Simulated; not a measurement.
# AlGaAs₂: infrared and Raman lines

AlGaAs₂, tetragonal, space group P4̄m2 (No. 115), with a = 4.009 Å and c = 11.326 Å. Zone-centre modes computed with PBEsol by linear response (a plane-wave cutoff of 420 eV and 8 × 8 × 2 k-points), at the computed lattice constants. Each line is drawn with a width of 12 cm⁻¹, chosen for the plot; the lines are those of transverse modes, and the longitudinal ones of polar modes lie higher.

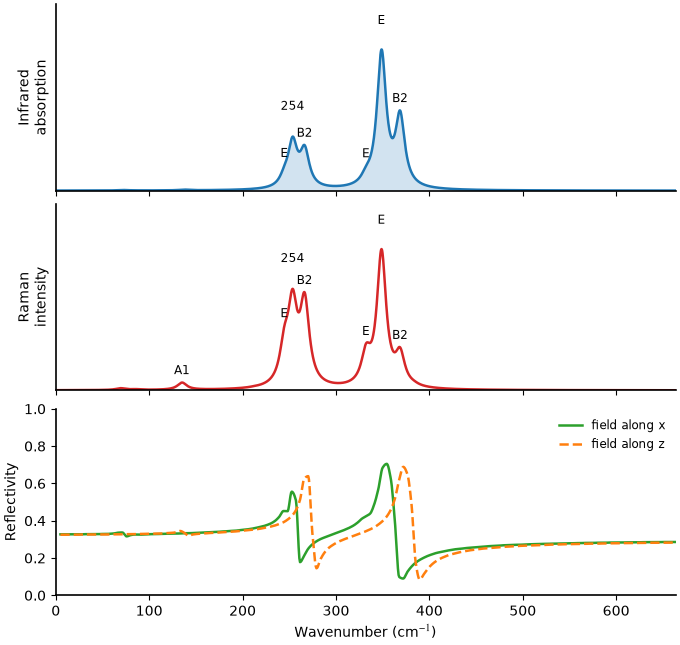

**At which wavenumber is the strongest infrared line?** 348.8 cm⁻¹.

**How many lines does the infrared spectrum show, counting those above 3 % of the strongest?** Six, although there are 21 optical modes at the zone centre.

**Is there a mode that shows in both spectra, and what does that say about the crystal?** Yes, at 245, 254, 266 and 332 cm⁻¹, so the crystal has no centre of inversion.

The reflectivity treats each mode as an oscillator whose damping is assumed to be 2 % of its frequency.

The structure was drawn up for calculations; no measured crystal of this kind stands behind it.

Run time: 18 min on 8 threads of Arm Neoverse V2, shared host (DFPT phonons and Raman tensors, PBEsol, AlGaAs2, 8 atoms, k-mesh 8×8×2, cutoff 420 eV).
